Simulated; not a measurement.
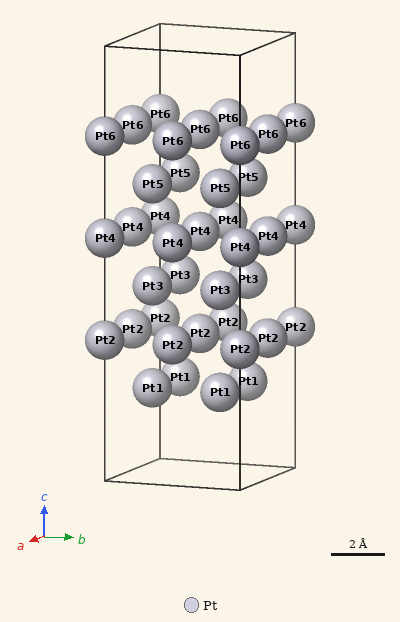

Fig. 1: The input geometry (spheres-only view of the 2 × 2 repeat of the cell, with the vacuum cut short, seen slightly off an axis; atoms are numbered from 1 in the order of the input).

# Pt: geometry relaxation (part 1 of 2)

- system: Pt (slab, 6 atoms in the cell)
- method: DFT, PBE, plane waves, PAW, no spin polarisation

Figures and captions count atoms from 1; the log counts them from 0 in places.

Input
```yaml
crystal:
  lattice:
    - [2.8072933492, 0.0, 0.0]
    - [0.0, 2.8072933492, 0.0]
    - [0.0, 0.0, 24.9252808201]
  atoms:
    - { symbol: Pt, position: [0.5, 0.5, 0.300899318] }
    - { symbol: Pt, position: [0.0, 0.0, 0.3805395908] }
    - { symbol: Pt, position: [0.5, 0.5, 0.4601798636] }
    - { symbol: Pt, position: [0.0, 0.0, 0.5398201364] }
    - { symbol: Pt, position: [0.5, 0.5, 0.6194604092] }
    - { symbol: Pt, position: [0.0, 0.0, 0.699100682] }
basis:
  ecutwfc: 420
kpoints:
  mp_grid: { grid: [18, 18, 1] }
hamiltonian:
  xc: pbe
scf:
  occupations: { method: gaussian, width: 0.1 }
  algorithm: density_mixing
output:
  forces: true
  eigenvalues: true
relax:
  adjacent_minimum: "off"
  f_tol: 0.02
  max_steps: 60
efield:
  axis: 3
  dipole_correction: true
  ramp_width: 0.04
```

Command:
```bash
dft run input.yaml --threads 2 --pin off --max-ram 5632MiB --backend cpu --events-out ev --progress --plain --runs-dir out
```

Output
```
Engine: dft, aarch64-unknown-linux-gnu
Pseudopotentials: kind: paw
Pseudopotential: Pt, paw, valence charge 18, recommended cutoff 420 eV (normal), Pt.paw
Functional definition: PBE
  parameter kappa = 0.804
  parameter beta = 0.06672455060314922
  exchange = pbe_x(kappa = kappa, mu = beta*pi^2/3)
  correlation = pbe_c(beta = beta)
Crystal: 6 atoms, lattice volume = 196.434 Å³
Basis set: ecut = 420 eV, 3871 PW (Γ), exchange–correlation on 40×40×360 points (8 copies of the dense FFT grid, shifted against one another)
Bands: 65, of which v1, the nominal top of the filled ones, is band 54 counted from 1 (53 counted from 0)
Symmetry: 8 space group operations
k-points: 55 of 324
Non-local potential: Pt, projectors of the file, l = 0: 3, l = 1: 2, l = 2: 2, l = 3: 1
PAW form: soft (Blöchl's): semilocal exchange-correlation on the pseudo side does not see the compensation charge
PAW one-centre angular grid: Pt, 590 points (default); XC on 64 Gauss nodes
Initial density: superposition of atomic densities (neutral atoms: chi_scale 0, normalization atom), corrected by the library's trained network
Initial wavefunctions: pseudopotential atomic-orbital guess
Functional: x = pbe(κ = 0.804, μ = 0.2195149727645171), c = pbe(β = 0.06672455060314922)
SCF iter   1: F=—  HF=-75136.413367 eV  |F-HF|=—  |Δ(HF+E_count)|=         —  Δρ=1.89e-2  dr2=9.20e0  ethr=1.77e-3  p=0.000 e·Å  D=1.18e-13 V/Å  ΔV_dip=-0.00 eV  dr2_dipole=1.14e-6  V_vac-E_F(+/−)=5.09/5.09 eV  ⟨swp⟩=7.8  Hψ=15114  notcnv=0  defer=42
efield: sawtooth ramp at fractional position 0.9800 (placed from the atoms, in the widest stretch of the axis that holds none; the zero of the levels goes with the place), width 0.0400; the density the first Hamiltonian is built on has a dipole p = 0.000 e·Å; the dipole correction subtracts the counter field D = 1.18e-13 V/Å, which shifts the + side's vacuum level by -0.00 eV against the − side's; the planar-averaged density in the ramp window peaks in size at 1.4e-5 e/Å³
preconditioner: auto → LDOS  [metal: Δε(μ)=0.003 eV  Ē_g=7.218 eV  σ=0.100 eV  W_gap=0.02  n_scr=54 (ndim 8)  ℏωp=20.5 eV  f_vac=0.472  D(μ)=11.32/eV (n_scr^D=120)  β→1.0]
SCF iter   2: F=—  HF=-75136.274368 eV  |F-HF|=—  |Δ(HF+E_count)|=   1.39e-1  Δρ=6.04e-3  dr2=3.81e-1  ethr=1.77e-3  p=0.000 e·Å  D=1.80e-5 V/Å  ΔV_dip=-0.00 eV  dr2_dipole=2.52e-6  V_vac-E_F(+/−)=5.70/5.70 eV  ⟨swp⟩=1.7  Hψ=4220  notcnv=0  defer=151
SCF iter   3: F=—  HF=-75136.276294 eV  |F-HF|=—  |Δ(HF+E_count)|=   1.93e-3  Δρ=3.52e-3  dr2=8.00e-2  ethr=3.53e-4  p=-0.000 e·Å  D=-6.93e-6 V/Å  ΔV_dip=0.00 eV  dr2_dipole=2.67e-10  V_vac-E_F(+/−)=5.56/5.56 eV  ⟨swp⟩=2.0  Hψ=5021  notcnv=0  defer=195
SCF iter   4: F=—  HF=-75136.264232 eV  |F-HF|=—  |Δ(HF+E_count)|=   1.21e-2  Δρ=5.97e-4  dr2=2.50e-3  ethr=7.41e-5  p=0.000 e·Å  D=2.95e-6 V/Å  ΔV_dip=-0.00 eV  dr2_dipole=4.43e-8  V_vac-E_F(+/−)=5.69/5.69 eV  ⟨swp⟩=2.0  Hψ=5092  notcnv=0  defer=195
SCF iter   5: F=—  HF=-75136.263666 eV  |F-HF|=—  |Δ(HF+E_count)|=   5.66e-4  Δρ=2.70e-4  dr2=3.93e-4  ethr=2.31e-6  p=0.000 e·Å  D=6.91e-7 V/Å  ΔV_dip=-0.00 eV  dr2_dipole=4.16e-9  V_vac-E_F(+/−)=5.68/5.68 eV  ⟨swp⟩=2.4  Hψ=5269  notcnv=0  defer=175
SCF iter   6: F=—  HF=-75136.263658 eV  |F-HF|=—  |Δ(HF+E_count)|=   8.41e-6  Δρ=1.64e-4  dr2=1.49e-4  ethr=3.64e-7  p=0.000 e·Å  D=3.08e-7 V/Å  ΔV_dip=-0.00 eV  dr2_dipole=1.21e-10  V_vac-E_F(+/−)=5.68/5.68 eV  ⟨swp⟩=1.5  Hψ=3688  notcnv=0  defer=172
SCF iter   7: F=—  HF=-75136.263656 eV  |F-HF|=—  |Δ(HF+E_count)|=   2.33e-6  Δρ=7.25e-5  dr2=3.43e-5  ethr=1.38e-7  p=-0.000 e·Å  D=-2.09e-7 V/Å  ΔV_dip=0.00 eV  dr2_dipole=1.61e-10  V_vac-E_F(+/−)=5.68/5.68 eV  ⟨swp⟩=1.1  Hψ=3412  notcnv=0  defer=172
iter 8 did not close the SCF: its close was put off until two iterations running show no level that it waits for move by more than its bar (scf_convergence_deferred on its scf_iter line)
SCF iter   8: F=-75136.263653 eV  HF=-75136.263657 eV  |F-HF|=3.94e-6  |Δ(HF+E_count)|=   1.57e-6  Δρ=2.06e-5  dr2=4.46e-6  ethr=9.26e-9  p=-0.000 e·Å  D=-7.10e-8 V/Å  ΔV_dip=0.00 eV  dr2_dipole=3.88e-11  V_vac-E_F(+/−)=5.68/5.68 eV  ⟨swp⟩=13.9  Hψ=16580  notcnv=0
SCF iter   9: F=-75136.263657 eV  HF=-75136.263657 eV  |F-HF|=8.57e-8  |Δ(HF+E_count)|=   3.14e-7  Δρ=4.61e-6  dr2=1.93e-7  ethr=4.13e-9  p=-0.000 e·Å  D=-9.73e-8 V/Å  ΔV_dip=0.00 eV  dr2_dipole=4.85e-12  V_vac-E_F(+/−)=5.68/5.68 eV  ⟨swp⟩=4.9  Hψ=12117  notcnv=0
SCF 1 converged in 9 iterations: F = -75136.263657 eV  dr2 = 1.93e-7
  greatest PAW one-centre occupation: 1.000 electrons in one spin orbital (limit 2), on the Pt atom at site 3 (counted from 0), in its partial waves of l = 0
relax step   1: F+E_penalty+E_count = -75136.26365673 eV  Δ(F+E_penalty+E_count) = +0.000e0 eV  max|allowed force component| = 3.207e-1 eV/Å  Δτ_max = 0.0000 Å  (9 SCF iters, dr2 threshold 1.00e-5 eV, accepted)
Initial density: handed on by an earlier stage of this run
Initial wavefunctions: those handed on with the density
iter 1 solved again at ethr=1.09e-3 eV; its pass at ethr=3.10e-3 eV (dr2=1.18e0 eV) is discarded
SCF iter   1: F=—  HF=-75136.293550 eV  |F-HF|=—  |Δ(HF+E_count)|=         —  Δρ=1.23e-2  dr2=1.11e0  ethr=1.09e-3  p=-0.000 e·Å  D=-9.73e-8 V/Å  ΔV_dip=0.00 eV  dr2_dipole=4.56e-11  V_vac-E_F(+/−)=5.61/5.61 eV  ⟨swp⟩=1.0  Hψ=12249  notcnv=0  defer=183
efield: sawtooth ramp at fractional position 0.9800 (handed on by an earlier solve), width 0.0400; the density the first Hamiltonian is built on has a dipole p = -0.000 e·Å; the dipole correction subtracts the counter field D = -9.73e-8 V/Å, which shifts the + side's vacuum level by +0.00 eV against the − side's; the planar-averaged density in the ramp window peaks in size at 4.1e-6 e/Å³
preconditioner: auto → LDOS  [metal: Δε(μ)=0.001 eV  Ē_g=7.474 eV  σ=0.100 eV  W_gap=0.00  n_scr=54 (ndim 8)  ℏωp=20.5 eV  f_vac=0.483  D(μ)=11.59/eV (n_scr^D=128)  β→1.0]
SCF iter   2: F=—  HF=-75136.274699 eV  |F-HF|=—  |Δ(HF+E_count)|=   1.89e-2  Δρ=4.95e-3  dr2=2.99e-1  ethr=1.03e-3  p=0.000 e·Å  D=1.32e-6 V/Å  ΔV_dip=-0.00 eV  dr2_dipole=2.10e-11  V_vac-E_F(+/−)=5.82/5.82 eV  ⟨swp⟩=2.0  Hψ=4885  notcnv=0  defer=183
SCF iter   3: F=—  HF=-75136.258525 eV  |F-HF|=—  |Δ(HF+E_count)|=   1.62e-2  Δρ=3.47e-3  dr2=4.91e-2  ethr=2.77e-4  p=0.000 e·Å  D=8.83e-7 V/Å  ΔV_dip=-0.00 eV  dr2_dipole=3.34e-10  V_vac-E_F(+/−)=5.57/5.57 eV  ⟨swp⟩=2.1  Hψ=5305  notcnv=0  defer=183
SCF iter   4: F=—  HF=-75136.250978 eV  |F-HF|=—  |Δ(HF+E_count)|=   7.55e-3  Δρ=7.54e-4  dr2=3.06e-3  ethr=4.55e-5  p=0.000 e·Å  D=2.43e-8 V/Å  ΔV_dip=-0.00 eV  dr2_dipole=5.29e-11  V_vac-E_F(+/−)=5.66/5.66 eV  ⟨swp⟩=2.5  Hψ=5257  notcnv=0  defer=184
SCF iter   5: F=—  HF=-75136.250503 eV  |F-HF|=—  |Δ(HF+E_count)|=   4.74e-4  Δρ=4.55e-4  dr2=6.84e-4  ethr=2.83e-6  p=0.000 e·Å  D=7.86e-8 V/Å  ΔV_dip=-0.00 eV  dr2_dipole=1.36e-11  V_vac-E_F(+/−)=5.65/5.65 eV  ⟨swp⟩=2.1  Hψ=5130  notcnv=0  defer=202
SCF iter   6: F=—  HF=-75136.250533 eV  |F-HF|=—  |Δ(HF+E_count)|=   2.95e-5  Δρ=2.10e-4  dr2=2.51e-4  ethr=6.33e-7  p=-0.000 e·Å  D=-5.73e-8 V/Å  ΔV_dip=0.00 eV  dr2_dipole=5.31e-13  V_vac-E_F(+/−)=5.65/5.65 eV  ⟨swp⟩=1.5  Hψ=3915  notcnv=0  defer=202
SCF iter   7: F=—  HF=-75136.250527 eV  |F-HF|=—  |Δ(HF+E_count)|=   5.69e-6  Δρ=1.01e-4  dr2=7.08e-5  ethr=2.33e-7  p=-0.000 e·Å  D=-4.13e-8 V/Å  ΔV_dip=0.00 eV  dr2_dipole=6.28e-13  V_vac-E_F(+/−)=5.65/5.65 eV  ⟨swp⟩=1.1  Hψ=3426  notcnv=0  defer=202
iter 8 did not close the SCF: its close was put off until two iterations running show no level that it waits for move by more than its bar (scf_convergence_deferred on its scf_iter line)
SCF iter   8: F=-75136.250525 eV  HF=-75136.250526 eV  |F-HF|=5.56e-7  |Δ(HF+E_count)|=   1.59e-6  Δρ=1.99e-5  dr2=1.21e-6  ethr=5.95e-9  p=0.000 e·Å  D=1.24e-8 V/Å  ΔV_dip=-0.00 eV  dr2_dipole=4.41e-15  V_vac-E_F(+/−)=5.65/5.65 eV  ⟨swp⟩=13.1  Hψ=17935  notcnv=0
iter 9 did not close the SCF: its close was put off until two iterations running show no level that it waits for move by more than its bar (scf_convergence_deferred on its scf_iter line)
SCF iter   9: F=-75136.250526 eV  HF=-75136.250526 eV  |F-HF|=1.07e-7  |Δ(HF+E_count)|=   2.05e-7  Δρ=6.59e-6  dr2=2.31e-7  ethr=1.12e-9  p=0.000 e·Å  D=8.14e-9 V/Å  ΔV_dip=-0.00 eV  dr2_dipole=2.55e-15  V_vac-E_F(+/−)=5.65/5.65 eV  ⟨swp⟩=5.2  Hψ=12913  notcnv=0
SCF iter  10: F=-75136.250526 eV  HF=-75136.250526 eV  |F-HF|=1.60e-8  |Δ(HF+E_count)|=   4.09e-8  Δρ=2.32e-6  dr2=2.14e-8  ethr=2.14e-10  p=0.000 e·Å  D=7.20e-9 V/Å  ΔV_dip=-0.00 eV  dr2_dipole=3.02e-15  V_vac-E_F(+/−)=5.65/5.65 eV  ⟨swp⟩=3.7  Hψ=10413  notcnv=0
SCF 2 converged in 10 iterations: F = -75136.250526 eV  dr2 = 2.14e-8
  greatest PAW one-centre occupation: 1.000 electrons in one spin orbital (limit 2), on the Pt atom at site 4 (counted from 0), in its partial waves of l = 0
relax step   2: F+E_penalty+E_count = -75136.25052587 eV  Δ(F+E_penalty+E_count) = +1.313e-2 eV  max|allowed force component| = 4.704e-1 eV/Å  Δτ_max = 0.1381 Å  (10 SCF iters, dr2 threshold 6.43e-6 eV, rejected (line search))
SCF iter   1: F=—  HF=-75136.291876 eV  |F-HF|=—  |Δ(HF+E_count)|=         —  Δρ=5.98e-3  dr2=1.89e-1  ethr=3.03e-3  p=0.000 e·Å  D=7.20e-9 V/Å  ΔV_dip=-0.00 eV  dr2_dipole=1.50e-11  V_vac-E_F(+/−)=5.69/5.69 eV  ⟨swp⟩=3.9  Hψ=7245  notcnv=0  defer=195
efield: sawtooth ramp at fractional position 0.9800 (handed on by an earlier solve), width 0.0400; the density the first Hamiltonian is built on has a dipole p = 0.000 e·Å; the dipole correction subtracts the counter field D = 7.20e-9 V/Å, which shifts the + side's vacuum level by -0.00 eV against the − side's; the planar-averaged density in the ramp window peaks in size at 1.3e-6 e/Å³
preconditioner: auto → LDOS  [metal: Δε(μ)=0.007 eV  Ē_g=7.388 eV  σ=0.100 eV  W_gap=0.04  n_scr=54 (ndim 8)  ℏωp=20.5 eV  f_vac=0.478  D(μ)=13.15/eV (n_scr^D=154)  β→1.0]
SCF iter   2: F=—  HF=-75136.288959 eV  |F-HF|=—  |Δ(HF+E_count)|=   2.92e-3  Δρ=2.76e-3  dr2=9.84e-2  ethr=1.75e-4  p=0.000 e·Å  D=6.65e-7 V/Å  ΔV_dip=-0.00 eV  dr2_dipole=2.69e-10  V_vac-E_F(+/−)=5.57/5.57 eV  ⟨swp⟩=2.1  Hψ=6012  notcnv=0  defer=196
SCF iter   3: F=—  HF=-75136.281890 eV  |F-HF|=—  |Δ(HF+E_count)|=   7.07e-3  Δρ=1.42e-3  dr2=1.69e-2  ethr=9.11e-5  p=0.000 e·Å  D=4.49e-8 V/Å  ΔV_dip=-0.00 eV  dr2_dipole=9.12e-14  V_vac-E_F(+/−)=5.68/5.68 eV  ⟨swp⟩=2.0  Hψ=4847  notcnv=0  defer=196
SCF iter   4: F=—  HF=-75136.281278 eV  |F-HF|=—  |Δ(HF+E_count)|=   6.13e-4  Δρ=5.95e-4  dr2=2.04e-3  ethr=1.57e-5  p=-0.000 e·Å  D=-3.71e-8 V/Å  ΔV_dip=0.00 eV  dr2_dipole=9.85e-12  V_vac-E_F(+/−)=5.66/5.66 eV  ⟨swp⟩=1.9  Hψ=4613  notcnv=0  defer=196
SCF iter   5: F=—  HF=-75136.281121 eV  |F-HF|=—  |Δ(HF+E_count)|=   1.56e-4  Δρ=1.72e-4  dr2=1.69e-4  ethr=1.89e-6  p=-0.000 e·Å  D=-5.52e-8 V/Å  ΔV_dip=0.00 eV  dr2_dipole=1.71e-13  V_vac-E_F(+/−)=5.67/5.67 eV  ⟨swp⟩=2.1  Hψ=4596  notcnv=0  defer=196
SCF iter   6: F=—  HF=-75136.281129 eV  |F-HF|=—  |Δ(HF+E_count)|=   7.80e-6  Δρ=8.37e-5  dr2=3.76e-5  ethr=1.56e-7  p=-0.000 e·Å  D=-2.32e-8 V/Å  ΔV_dip=0.00 eV  dr2_dipole=1.39e-12  V_vac-E_F(+/−)=5.67/5.67 eV  ⟨swp⟩=2.0  Hψ=4664  notcnv=0  defer=196
SCF iter   7: F=—  HF=-75136.280823 eV  |F-HF|=—  |Δ(HF+E_count)|=   3.06e-4  Δρ=5.11e-5  dr2=1.62e-5  ethr=3.48e-8  p=0.000 e·Å  D=2.20e-8 V/Å  ΔV_dip=-0.00 eV  dr2_dipole=1.94e-13  V_vac-E_F(+/−)=5.67/5.67 eV  ⟨swp⟩=1.4  Hψ=3660  notcnv=0  defer=195
SCF iter   8: F=—  HF=-75136.280824 eV  |F-HF|=—  |Δ(HF+E_count)|=   2.69e-7  Δρ=1.72e-5  dr2=1.28e-6  ethr=1.50e-8  p=-0.000 e·Å  D=-2.05e-8 V/Å  ΔV_dip=0.00 eV  dr2_dipole=3.00e-13  V_vac-E_F(+/−)=5.67/5.67 eV  ⟨swp⟩=1.3  Hψ=3525  notcnv=0  defer=195
SCF iter   9: F=—  HF=-75136.280824 eV  |F-HF|=—  |Δ(HF+E_count)|=   6.98e-8  Δρ=4.73e-6  dr2=1.36e-7  ethr=1.18e-9  p=0.000 e·Å  D=3.43e-9 V/Å  ΔV_dip=-0.00 eV  dr2_dipole=1.48e-12  V_vac-E_F(+/−)=5.67/5.67 eV  ⟨swp⟩=2.0  Hψ=4966  notcnv=0  defer=195
iter 10 did not close the SCF: its close was put off until two iterations running show no level that it waits for move by more than its bar (scf_convergence_deferred on its scf_iter line)
SCF iter  10: F=-75136.280824 eV  HF=-75136.280824 eV  |F-HF|=8.00e-10  |Δ(HF+E_count)|=   3.78e-8  Δρ=1.14e-6  dr2=4.68e-9  ethr=9.26e-11  p=-0.000 e·Å  D=-1.50e-9 V/Å  ΔV_dip=0.00 eV  dr2_dipole=1.11e-13  V_vac-E_F(+/−)=5.67/5.67 eV  ⟨swp⟩=13.1  Hψ=15386  notcnv=0
iter 11 did not close the SCF: its close was put off until two iterations running show no level that it waits for move by more than its bar (scf_convergence_deferred on its scf_iter line)
SCF iter  11: F=-75136.280824 eV  HF=-75136.280824 eV  |F-HF|=1.89e-10  |Δ(HF+E_count)|=   3.25e-9  Δρ=3.41e-7  dr2=6.35e-10  ethr=4.33e-12  p=-0.000 e·Å  D=-1.66e-9 V/Å  ΔV_dip=0.00 eV  dr2_dipole=3.44e-14  V_vac-E_F(+/−)=5.67/5.67 eV  ⟨swp⟩=2.4  Hψ=9636  notcnv=0
SCF iter  12: F=-75136.280824 eV  HF=-75136.280824 eV  |F-HF|=1.60e-10  |Δ(HF+E_count)|=  6.55e-10  Δρ=9.82e-8  dr2=3.44e-11  ethr=1.00e-12  p=0.000 e·Å  D=2.32e-9 V/Å  ΔV_dip=-0.00 eV  dr2_dipole=3.56e-15  V_vac-E_F(+/−)=5.67/5.67 eV  ⟨swp⟩=2.2  Hψ=9365  notcnv=0
SCF 3 converged in 12 iterations: F = -75136.280824 eV  dr2 = 3.44e-11
  greatest PAW one-centre occupation: 1.000 electrons in one spin orbital (limit 2), on the Pt atom at site 1 (counted from 0), in its partial waves of l = 0
relax step   3: F+E_penalty+E_count = -75136.28082375 eV  Δ(F+E_penalty+E_count) = -1.717e-2 eV  max|allowed force component| = 4.281e-2 eV/Å  Δτ_max = 0.0640 Å  (12 SCF iters, accepted)
```

Cost: the run behind this (6 atoms in its input) took 2.7 min on 2 threads of Arm Neoverse V1, with a peak memory of 0.76 GiB. The host was shared, and the program was a development build.
